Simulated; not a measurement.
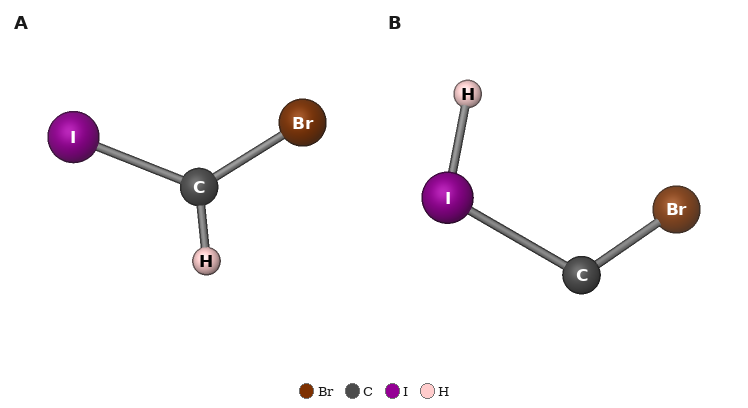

2 stationary structures of one formula. State: charge +1, singlet. Geometries: PBE0-D4/def2-TZVP. Electronic energies: PBE0-D4/def2-TZVP, without zero-point energy. No frequency run is at hand to confirm each as a minimum.

> Rank them by energy, lowest first.

A is lowest; B lies 270.9 kJ/mol above it.

Of two timed runs behind this (PBE0-D4/def2-TZVP; inputs of 4 atoms), the shorter took 14 s of wall time and the longer 22 s, on 2 threads of Intel Xeon Platinum 8559C. The hosts were shared with other jobs. The program was a development build.
